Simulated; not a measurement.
**Molecular dynamics of ZrH$_{3}$SCl$_{3}$O (part 1 of 5)**

The run: molecular dynamics of ZrH$_{3}$SCl$_{3}$O. Method and program: RKS PBE0-D4/def2-SVP.

It belongs to a series of runs on one base structure; here: dynamics from the highest image of the converged band.

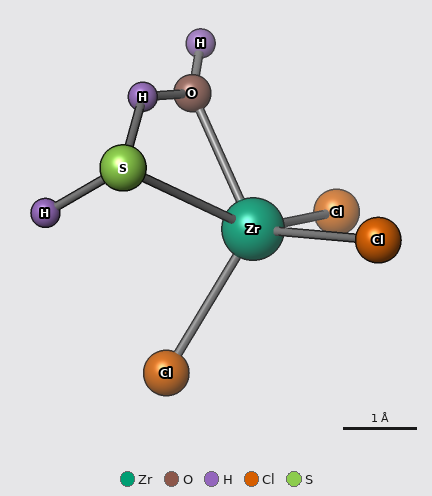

The starting structure (ball-and-stick view, seen at a tilt). Sticks mark near contacts.

## Input
```yaml
crystal:
  periodic: [false, false, false]
  atoms:
    - { symbol: Zr, position_ang: [0.169343, -0.35085, -0.085039] }
    - { symbol: O, position_ang: [-0.049815, -0.254589, 1.984395] }
    - { symbol: H, position_ang: [-0.453582, 0.361761, 2.608184] }
    - { symbol: Cl, position_ang: [2.17439, 0.369901, -1.0254] }
    - { symbol: Cl, position_ang: [-1.190788, 1.568167, -0.197864] }
    - { symbol: Cl, position_ang: [-1.025656, -1.880462, -1.388009] }
    - { symbol: S, position_ang: [1.414651, -2.38037, 1.27801] }
    - { symbol: H, position_ang: [0.382847, -3.248372, 1.181613] }
    - { symbol: H, position_ang: [0.617812, -1.285786, 2.14601] }
basis:
  gaussian: { orbitals: def2-SVP }
hamiltonian:
  xc: pbe0
  dispersion: d4
md:
  timestep: 0.5
  n_steps: 200
  ensemble: nve
  temperature: 100.0
  initial_velocities: maxwell_boltzmann
  seed: 5443
```

Launched with:
```bash
dft run input.yaml --threads 4 --pin off --max-ram 5120MiB --backend cpu --events-out ev --progress --plain --runs-dir out
```

## Log
```
Engine: dft, aarch64-unknown-linux-gnu
Functional definition: PBE0
  parameter a = 0.25
  parameter kappa = 0.804
  parameter beta = 0.06672455060314922
  exchange = (1 - a)*pbe_x(kappa = kappa, mu = beta*pi^2/3) + a*exact_x
  correlation = pbe_c(beta = beta)
1345 factors; integrals over basis functions are off by at most 2.1e-4 eV
mean field evaluation 1: about -51748.2199 eV, gradient 4.8e1 eV
mean field evaluation 2: about -51732.1091 eV, gradient 1.0e2 eV
mean field evaluation 4: about -51752.4842 eV, gradient 4.9e0 eV
mean field evaluation 8: about -51752.5500 eV, gradient 3.1e-1 eV
mean field evaluation 16: about -51752.5503 eV, gradient 3.5e-5 eV
mean field -51752.55025031 eV, -1901.8711425603 hartree, gradient 1.2e-5 eV, S^2 0.000000; 0 other end points of the search recorded, 0 dependent functions left out
the calculation of the forces begins
reference -51752.55031677 eV, -1901.8711450028 hartree; 45, 45 occupied and 87, 87 virtual orbitals, 1345 factors
md step     0: t =     0.00 fs  T =   100.0 K  F+E_penalty+E_count = -51752.86071618 eV  E_kin = 0.090482 eV  conserved = -51752.77023418 eV  (28 SCF iters)
these checks for a lower state are left out or cut short: starts, cluster_reference, orbital_swaps, neighbouring_geometries, increment
1345 factors; integrals over basis functions are off by at most 2.2e-4 eV
mean field -51752.54910882 eV, -1901.8711006115 hartree, gradient 9.9e-6 eV, S^2 0.000000; 0 other end points of the search recorded, 0 dependent functions left out
the calculation of the forces begins
reference -51752.54917528 eV, -1901.8711030538 hartree; 45, 45 occupied and 87, 87 virtual orbitals, 1345 factors
md step     1: t =     0.50 fs  T =    98.7 K  F+E_penalty+E_count = -51752.85953966 eV  E_kin = 0.089333 eV  conserved = -51752.77020663 eV  (29 SCF iters, 3 dispersion substeps)
[... from here on the SCF iterations and repeated set-up lines of each step are left out, up to the last step ...]
md step     2: t =     1.00 fs  T =    95.3 K  F+E_penalty+E_count = -51752.85638324 eV  E_kin = 0.086236 eV  conserved = -51752.77014681 eV  (24 SCF iters, 3 dispersion substeps)
md step     3: t =     1.50 fs  T =    90.7 K  F+E_penalty+E_count = -51752.85216500 eV  E_kin = 0.082083 eV  conserved = -51752.77008240 eV  (24 SCF iters, 3 dispersion substeps)
md step     4: t =     2.00 fs  T =    86.0 K  F+E_penalty+E_count = -51752.84788436 eV  E_kin = 0.077845 eV  conserved = -51752.77003932 eV  (24 SCF iters, 3 dispersion substeps)
md step     5: t =     2.50 fs  T =    82.0 K  F+E_penalty+E_count = -51752.84421357 eV  E_kin = 0.074181 eV  conserved = -51752.77003214 eV  (24 SCF iters, 3 dispersion substeps)
md step     6: t =     3.00 fs  T =    78.7 K  F+E_penalty+E_count = -51752.84126582 eV  E_kin = 0.071206 eV  conserved = -51752.77005980 eV  (23 SCF iters, 3 dispersion substeps)
md step     7: t =     3.50 fs  T =    75.7 K  F+E_penalty+E_count = -51752.83861191 eV  E_kin = 0.068506 eV  conserved = -51752.77010616 eV  (24 SCF iters, 3 dispersion substeps)
md step     8: t =     4.00 fs  T =    72.3 K  F+E_penalty+E_count = -51752.83553676 eV  E_kin = 0.065392 eV  conserved = -51752.77014520 eV  (24 SCF iters, 3 dispersion substeps)
md step     9: t =     4.50 fs  T =    67.7 K  F+E_penalty+E_count = -51752.83144837 eV  E_kin = 0.061297 eV  conserved = -51752.77015134 eV  (24 SCF iters, 3 dispersion substeps)
md step    10: t =     5.00 fs  T =    62.1 K  F+E_penalty+E_count = -51752.82627266 eV  E_kin = 0.056160 eV  conserved = -51752.77011281 eV  (24 SCF iters, 3 dispersion substeps)
md step    11: t =     5.50 fs  T =    55.9 K  F+E_penalty+E_count = -51752.82062612 eV  E_kin = 0.050585 eV  conserved = -51752.77004150 eV  (24 SCF iters, 3 dispersion substeps)
md step    12: t =     6.00 fs  T =    50.5 K  F+E_penalty+E_count = -51752.81562062 eV  E_kin = 0.045650 eV  conserved = -51752.76997107 eV  (24 SCF iters, 3 dispersion substeps)
md step    13: t =     6.50 fs  T =    46.9 K  F+E_penalty+E_count = -51752.81234491 eV  E_kin = 0.042407 eV  conserved = -51752.76993835 eV  (24 SCF iters, 3 dispersion substeps)
md step    14: t =     7.00 fs  T =    45.7 K  F+E_penalty+E_count = -51752.81130534 eV  E_kin = 0.041346 eV  conserved = -51752.76995944 eV  (24 SCF iters, 3 dispersion substeps)
md step    15: t =     7.50 fs  T =    46.6 K  F+E_penalty+E_count = -51752.81218276 eV  E_kin = 0.042164 eV  conserved = -51752.77001833 eV  (24 SCF iters, 3 dispersion substeps)
md step    16: t =     8.00 fs  T =    48.6 K  F+E_penalty+E_count = -51752.81407130 eV  E_kin = 0.043993 eV  conserved = -51752.77007877 eV  (24 SCF iters, 3 dispersion substeps)
md step    17: t =     8.50 fs  T =    50.8 K  F+E_penalty+E_count = -51752.81603065 eV  E_kin = 0.045923 eV  conserved = -51752.77010776 eV  (24 SCF iters, 3 dispersion substeps)
md step    18: t =     9.00 fs  T =    52.5 K  F+E_penalty+E_count = -51752.81759632 eV  E_kin = 0.047503 eV  conserved = -51752.77009352 eV  (24 SCF iters, 3 dispersion substeps)
md step    19: t =     9.50 fs  T =    54.1 K  F+E_penalty+E_count = -51752.81897075 eV  E_kin = 0.048923 eV  conserved = -51752.77004783 eV  (25 SCF iters, 3 dispersion substeps)
md step    20: t =    10.00 fs  T =    56.2 K  F+E_penalty+E_count = -51752.82085084 eV  E_kin = 0.050855 eV  conserved = -51752.76999602 eV  (25 SCF iters, 3 dispersion substeps)
md step    21: t =    10.50 fs  T =    59.8 K  F+E_penalty+E_count = -51752.82403825 eV  E_kin = 0.054075 eV  conserved = -51752.76996369 eV  (25 SCF iters, 3 dispersion substeps)
md step    22: t =    11.00 fs  T =    65.3 K  F+E_penalty+E_count = -51752.82903733 eV  E_kin = 0.059070 eV  conserved = -51752.76996726 eV  (29 SCF iters, 3 dispersion substeps)
md step    23: t =    11.50 fs  T =    72.7 K  F+E_penalty+E_count = -51752.83579973 eV  E_kin = 0.065792 eV  conserved = -51752.77000743 eV  (24 SCF iters, 3 dispersion substeps)
md step    24: t =    12.00 fs  T =    81.4 K  F+E_penalty+E_count = -51752.84370577 eV  E_kin = 0.073635 eV  conserved = -51752.77007041 eV  (29 SCF iters, 3 dispersion substeps)
md step    25: t =    12.50 fs  T =    90.2 K  F+E_penalty+E_count = -51752.85178522 eV  E_kin = 0.081654 eV  conserved = -51752.77013168 eV  (29 SCF iters, 3 dispersion substeps)
md step    26: t =    13.00 fs  T =    98.3 K  F+E_penalty+E_count = -51752.85911010 eV  E_kin = 0.088946 eV  conserved = -51752.77016401 eV  (29 SCF iters, 3 dispersion substeps)
md step    27: t =    13.50 fs  T =   105.1 K  F+E_penalty+E_count = -51752.86521368 eV  E_kin = 0.095062 eV  conserved = -51752.77015187 eV  (29 SCF iters, 3 dispersion substeps)
md step    28: t =    14.00 fs  T =   110.8 K  F+E_penalty+E_count = -51752.87032545 eV  E_kin = 0.100223 eV  conserved = -51752.77010247 eV  (29 SCF iters, 3 dispersion substeps)
md step    29: t =    14.50 fs  T =   116.3 K  F+E_penalty+E_count = -51752.87525038 eV  E_kin = 0.105203 eV  conserved = -51752.77004723 eV  (29 SCF iters, 3 dispersion substeps)
md step    30: t =    15.00 fs  T =   122.5 K  F+E_penalty+E_count = -51752.88088528 eV  E_kin = 0.110859 eV  conserved = -51752.77002626 eV  (29 SCF iters, 3 dispersion substeps)
md step    31: t =    15.50 fs  T =   129.9 K  F+E_penalty+E_count = -51752.88761201 eV  E_kin = 0.117550 eV  conserved = -51752.77006243 eV  (29 SCF iters, 3 dispersion substeps)
md step    32: t =    16.00 fs  T =   137.9 K  F+E_penalty+E_count = -51752.89494718 eV  E_kin = 0.124800 eV  conserved = -51752.77014706 eV  (29 SCF iters, 3 dispersion substeps)
md step    33: t =    16.50 fs  T =   145.3 K  F+E_penalty+E_count = -51752.90168258 eV  E_kin = 0.131438 eV  conserved = -51752.77024455 eV  (28 SCF iters, 3 dispersion substeps)
md step    34: t =    17.00 fs  T =   150.4 K  F+E_penalty+E_count = -51752.90643232 eV  E_kin = 0.136118 eV  conserved = -51752.77031451 eV  (29 SCF iters, 3 dispersion substeps)
md step    35: t =    17.50 fs  T =   152.4 K  F+E_penalty+E_count = -51752.90825149 eV  E_kin = 0.137918 eV  conserved = -51752.77033331 eV  (29 SCF iters, 3 dispersion substeps)
md step    36: t =    18.00 fs  T =   151.1 K  F+E_penalty+E_count = -51752.90700814 eV  E_kin = 0.136709 eV  conserved = -51752.77029950 eV  (29 SCF iters, 3 dispersion substeps)
md step    37: t =    18.50 fs  T =   147.2 K  F+E_penalty+E_count = -51752.90340744 eV  E_kin = 0.133180 eV  conserved = -51752.77022724 eV  (29 SCF iters, 3 dispersion substeps)
md step    38: t =    19.00 fs  T =   142.2 K  F+E_penalty+E_count = -51752.89876086 eV  E_kin = 0.128625 eV  conserved = -51752.77013630 eV  (29 SCF iters, 3 dispersion substeps)
md step    39: t =    19.50 fs  T =   137.7 K  F+E_penalty+E_count = -51752.89465587 eV  E_kin = 0.124611 eV  conserved = -51752.77004533 eV  (29 SCF iters, 3 dispersion substeps)
md step    40: t =    20.00 fs  T =   135.6 K  F+E_penalty+E_count = -51752.89263735 eV  E_kin = 0.122667 eV  conserved = -51752.76997049 eV  (29 SCF iters, 3 dispersion substeps)
md step    41: t =    20.50 fs  T =   137.1 K  F+E_penalty+E_count = -51752.89394345 eV  E_kin = 0.124019 eV  conserved = -51752.76992459 eV  (30 SCF iters, 3 dispersion substeps)
md step    42: t =    21.00 fs  T =   143.0 K  F+E_penalty+E_count = -51752.89931654 eV  E_kin = 0.129403 eV  conserved = -51752.76991396 eV  (30 SCF iters, 3 dispersion substeps)
md step    43: t =    21.50 fs  T =   153.6 K  F+E_penalty+E_count = -51752.90892364 eV  E_kin = 0.138986 eV  conserved = -51752.76993723 eV  (29 SCF iters, 3 dispersion substeps)
md step    44: t =    22.00 fs  T =   168.5 K  F+E_penalty+E_count = -51752.92240505 eV  E_kin = 0.152420 eV  conserved = -51752.76998547 eV  (28 SCF iters, 3 dispersion substeps)
md step    45: t =    22.50 fs  T =   186.7 K  F+E_penalty+E_count = -51752.93901582 eV  E_kin = 0.168965 eV  conserved = -51752.77005081 eV  (29 SCF iters, 3 dispersion substeps)
md step    46: t =    23.00 fs  T =   207.3 K  F+E_penalty+E_count = -51752.95774252 eV  E_kin = 0.187610 eV  conserved = -51752.77013211 eV  (29 SCF iters, 3 dispersion substeps)
md step    47: t =    23.50 fs  T =   228.9 K  F+E_penalty+E_count = -51752.97731280 eV  E_kin = 0.207080 eV  conserved = -51752.77023238 eV  (29 SCF iters, 3 dispersion substeps)
md step    48: t =    24.00 fs  T =   249.6 K  F+E_penalty+E_count = -51752.99616053 eV  E_kin = 0.225816 eV  conserved = -51752.77034428 eV  (29 SCF iters, 3 dispersion substeps)
md step    49: t =    24.50 fs  T =   267.6 K  F+E_penalty+E_count = -51753.01254920 eV  E_kin = 0.242108 eV  conserved = -51752.77044164 eV  (29 SCF iters, 3 dispersion substeps)
md step    50: t =    25.00 fs  T =   281.3 K  F+E_penalty+E_count = -51753.02497652 eV  E_kin = 0.254488 eV  conserved = -51752.77048842 eV  (29 SCF iters, 3 dispersion substeps)
md step    51: t =    25.50 fs  T =   289.9 K  F+E_penalty+E_count = -51753.03273036 eV  E_kin = 0.262271 eV  conserved = -51752.77045901 eV  (29 SCF iters, 3 dispersion substeps)
md step    52: t =    26.00 fs  T =   293.9 K  F+E_penalty+E_count = -51753.03628583 eV  E_kin = 0.265931 eV  conserved = -51752.77035466 eV  (28 SCF iters, 3 dispersion substeps)
md step    53: t =    26.50 fs  T =   295.2 K  F+E_penalty+E_count = -51753.03729275 eV  E_kin = 0.267089 eV  conserved = -51752.77020406 eV  (28 SCF iters, 3 dispersion substeps)
md step    54: t =    27.00 fs  T =   296.3 K  F+E_penalty+E_count = -51753.03813468 eV  E_kin = 0.268084 eV  conserved = -51752.77005110 eV  (28 SCF iters, 3 dispersion substeps)
md step    55: t =    27.50 fs  T =   299.8 K  F+E_penalty+E_count = -51753.04124144 eV  E_kin = 0.271302 eV  conserved = -51752.76993907 eV  (28 SCF iters, 3 dispersion substeps)
md step    56: t =    28.00 fs  T =   307.8 K  F+E_penalty+E_count = -51753.04840042 eV  E_kin = 0.278502 eV  conserved = -51752.76989854 eV  (28 SCF iters, 3 dispersion substeps)
md step    57: t =    28.50 fs  T =   320.9 K  F+E_penalty+E_count = -51753.06026413 eV  E_kin = 0.290322 eV  conserved = -51752.76994168 eV  (28 SCF iters, 3 dispersion substeps)
md step    58: t =    29.00 fs  T =   338.3 K  F+E_penalty+E_count = -51753.07616290 eV  E_kin = 0.306104 eV  conserved = -51752.77005875 eV  (29 SCF iters, 3 dispersion substeps)
md step    59: t =    29.50 fs  T =   358.1 K  F+E_penalty+E_count = -51753.09426193 eV  E_kin = 0.324040 eV  conserved = -51752.77022145 eV  (28 SCF iters, 3 dispersion substeps)
md step    60: t =    30.00 fs  T =   377.6 K  F+E_penalty+E_count = -51753.11202044 eV  E_kin = 0.341631 eV  conserved = -51752.77038929 eV  (29 SCF iters, 3 dispersion substeps)
md step    61: t =    30.50 fs  T =   393.8 K  F+E_penalty+E_count = -51753.12683858 eV  E_kin = 0.356318 eV  conserved = -51752.77052069 eV  (29 SCF iters, 3 dispersion substeps)
md step    62: t =    31.00 fs  T =   404.6 K  F+E_penalty+E_count = -51753.13670664 eV  E_kin = 0.366120 eV  conserved = -51752.77058675 eV  (29 SCF iters, 3 dispersion substeps)
md step    63: t =    31.50 fs  T =   409.0 K  F+E_penalty+E_count = -51753.14065580 eV  E_kin = 0.370079 eV  conserved = -51752.77057725 eV  (28 SCF iters, 3 dispersion substeps)
md step    64: t =    32.00 fs  T =   407.2 K  F+E_penalty+E_count = -51753.13891066 eV  E_kin = 0.368412 eV  conserved = -51752.77049841 eV  (29 SCF iters, 3 dispersion substeps)
md step    65: t =    32.50 fs  T =   400.5 K  F+E_penalty+E_count = -51753.13278790 eV  E_kin = 0.362425 eV  conserved = -51752.77036324 eV  (29 SCF iters, 3 dispersion substeps)
md step    66: t =    33.00 fs  T =   391.5 K  F+E_penalty+E_count = -51753.12446448 eV  E_kin = 0.354272 eV  conserved = -51752.77019243 eV  (29 SCF iters, 3 dispersion substeps)
md step    67: t =    33.50 fs  T =   383.1 K  F+E_penalty+E_count = -51753.11663098 eV  E_kin = 0.346610 eV  conserved = -51752.77002107 eV  (29 SCF iters, 3 dispersion substeps)
md step    68: t =    34.00 fs  T =   378.0 K  F+E_penalty+E_count = -51753.11194063 eV  E_kin = 0.342041 eV  conserved = -51752.76989987 eV  (28 SCF iters, 3 dispersion substeps)
md step    69: t =    34.50 fs  T =   378.4 K  F+E_penalty+E_count = -51753.11225365 eV  E_kin = 0.342378 eV  conserved = -51752.76987532 eV  (28 SCF iters, 3 dispersion substeps)
md step    70: t =    35.00 fs  T =   384.6 K  F+E_penalty+E_count = -51753.11795848 eV  E_kin = 0.347998 eV  conserved = -51752.76996073 eV  (28 SCF iters, 3 dispersion substeps)
md step    71: t =    35.50 fs  T =   395.3 K  F+E_penalty+E_count = -51753.12777853 eV  E_kin = 0.357654 eV  conserved = -51752.77012428 eV  (29 SCF iters, 3 dispersion substeps)
md step    72: t =    36.00 fs  T =   407.7 K  F+E_penalty+E_count = -51753.13923383 eV  E_kin = 0.368927 eV  conserved = -51752.77030689 eV  (29 SCF iters, 3 dispersion substeps)
md step    73: t =    36.50 fs  T =   418.9 K  F+E_penalty+E_count = -51753.14951302 eV  E_kin = 0.379060 eV  conserved = -51752.77045345 eV  (29 SCF iters, 3 dispersion substeps)
md step    74: t =    37.00 fs  T =   426.4 K  F+E_penalty+E_count = -51753.15631040 eV  E_kin = 0.385778 eV  conserved = -51752.77053261 eV  (28 SCF iters, 3 dispersion substeps)
md step    75: t =    37.50 fs  T =   428.6 K  F+E_penalty+E_count = -51753.15832418 eV  E_kin = 0.387785 eV  conserved = -51752.77053903 eV  (28 SCF iters, 3 dispersion substeps)
md step    76: t =    38.00 fs  T =   425.4 K  F+E_penalty+E_count = -51753.15538567 eV  E_kin = 0.384905 eV  conserved = -51752.77048029 eV  (29 SCF iters, 3 dispersion substeps)
md step    77: t =    38.50 fs  T =   417.8 K  F+E_penalty+E_count = -51753.14837564 eV  E_kin = 0.378008 eV  conserved = -51752.77036788 eV  (29 SCF iters, 3 dispersion substeps)
md step    78: t =    39.00 fs  T =   407.6 K  F+E_penalty+E_count = -51753.13905505 eV  E_kin = 0.368838 eV  conserved = -51752.77021715 eV  (29 SCF iters, 3 dispersion substeps)
md step    79: t =    39.50 fs  T =   397.6 K  F+E_penalty+E_count = -51753.12980727 eV  E_kin = 0.359753 eV  conserved = -51752.77005443 eV  (29 SCF iters, 3 dispersion substeps)
md step    80: t =    40.00 fs  T =   390.4 K  F+E_penalty+E_count = -51753.12319555 eV  E_kin = 0.353273 eV  conserved = -51752.76992208 eV  (29 SCF iters, 3 dispersion substeps)
md step    81: t =    40.50 fs  T =   388.4 K  F+E_penalty+E_count = -51753.12129359 eV  E_kin = 0.351427 eV  conserved = -51752.76986621 eV  (29 SCF iters, 3 dispersion substeps)
md step    82: t =    41.00 fs  T =   392.4 K  F+E_penalty+E_count = -51753.12496307 eV  E_kin = 0.355047 eV  conserved = -51752.76991607 eV  (29 SCF iters, 3 dispersion substeps)
md step    83: t =    41.50 fs  T =   401.6 K  F+E_penalty+E_count = -51753.13340779 eV  E_kin = 0.363343 eV  conserved = -51752.77006500 eV  (29 SCF iters, 3 dispersion substeps)
md step    84: t =    42.00 fs  T =   413.4 K  F+E_penalty+E_count = -51753.14428327 eV  E_kin = 0.374012 eV  conserved = -51752.77027109 eV  (29 SCF iters, 3 dispersion substeps)
md step    85: t =    42.50 fs  T =   424.3 K  F+E_penalty+E_count = -51753.15435232 eV  E_kin = 0.383876 eV  conserved = -51752.77047624 eV  (28 SCF iters, 3 dispersion substeps)
md step    86: t =    43.00 fs  T =   430.8 K  F+E_penalty+E_count = -51753.16040189 eV  E_kin = 0.389774 eV  conserved = -51752.77062770 eV  (29 SCF iters, 3 dispersion substeps)
md step    87: t =    43.50 fs  T =   430.4 K  F+E_penalty+E_count = -51753.16008569 eV  E_kin = 0.389396 eV  conserved = -51752.77068977 eV  (29 SCF iters, 3 dispersion substeps)
md step    88: t =    44.00 fs  T =   422.0 K  F+E_penalty+E_count = -51753.15249887 eV  E_kin = 0.381853 eV  conserved = -51752.77064576 eV  (29 SCF iters, 3 dispersion substeps)
md step    89: t =    44.50 fs  T =   406.6 K  F+E_penalty+E_count = -51753.13843594 eV  E_kin = 0.367937 eV  conserved = -51752.77049870 eV  (29 SCF iters, 3 dispersion substeps)
md step    90: t =    45.00 fs  T =   386.9 K  F+E_penalty+E_count = -51753.12030780 eV  E_kin = 0.350031 eV  conserved = -51752.77027700 eV  (29 SCF iters, 3 dispersion substeps)
md step    91: t =    45.50 fs  T =   366.5 K  F+E_penalty+E_count = -51753.10164910 eV  E_kin = 0.331610 eV  conserved = -51752.77003921 eV  (29 SCF iters, 3 dispersion substeps)
md step    92: t =    46.00 fs  T =   349.6 K  F+E_penalty+E_count = -51753.08619125 eV  E_kin = 0.316331 eV  conserved = -51752.76986072 eV  (29 SCF iters, 3 dispersion substeps)
md step    93: t =    46.50 fs  T =   339.2 K  F+E_penalty+E_count = -51753.07670743 eV  E_kin = 0.306904 eV  conserved = -51752.76980316 eV  (29 SCF iters, 3 dispersion substeps)
md step    94: t =    47.00 fs  T =   336.2 K  F+E_penalty+E_count = -51753.07409484 eV  E_kin = 0.304216 eV  conserved = -51752.76987933 eV  (24 SCF iters, 3 dispersion substeps)
md step    95: t =    47.50 fs  T =   339.5 K  F+E_penalty+E_count = -51753.07719382 eV  E_kin = 0.307151 eV  conserved = -51752.77004329 eV  (29 SCF iters, 3 dispersion substeps)
md step    96: t =    48.00 fs  T =   346.2 K  F+E_penalty+E_count = -51753.08347811 eV  E_kin = 0.313261 eV  conserved = -51752.77021734 eV  (29 SCF iters, 3 dispersion substeps)
md step    97: t =    48.50 fs  T =   353.5 K  F+E_penalty+E_count = -51753.09021283 eV  E_kin = 0.319875 eV  conserved = -51752.77033820 eV  (33 SCF iters, 3 dispersion substeps)
md step    98: t =    49.00 fs  T =   359.2 K  F+E_penalty+E_count = -51753.09541079 eV  E_kin = 0.325024 eV  conserved = -51752.77038669 eV  (32 SCF iters, 3 dispersion substeps)
md step    99: t =    49.50 fs  T =   362.3 K  F+E_penalty+E_count = -51753.09815931 eV  E_kin = 0.327780 eV  conserved = -51752.77037907 eV  (32 SCF iters, 3 dispersion substeps)
md step   100: t =    50.00 fs  T =   362.6 K  F+E_penalty+E_count = -51753.09841538 eV  E_kin = 0.328076 eV  conserved = -51752.77033972 eV  (33 SCF iters, 3 dispersion substeps)
md step   101: t =    50.50 fs  T =   360.7 K  F+E_penalty+E_count = -51753.09667559 eV  E_kin = 0.326397 eV  conserved = -51752.77027824 eV  (34 SCF iters, 3 dispersion substeps)
md step   102: t =    51.00 fs  T =   357.7 K  F+E_penalty+E_count = -51753.09383405 eV  E_kin = 0.323641 eV  conserved = -51752.77019278 eV  (33 SCF iters, 3 dispersion substeps)
md step   103: t =    51.50 fs  T =   354.9 K  F+E_penalty+E_count = -51753.09120066 eV  E_kin = 0.321116 eV  conserved = -51752.77008472 eV  (34 SCF iters, 3 dispersion substeps)
```

Timing: the PBE0-D4/def2-SVP dynamics run behind this (9 atoms in its input) needed 11 min of wall time on 4 threads of Arm Neoverse V1, with a peak memory of 0.49 GiB. The host was shared with other jobs. The program was a development build.
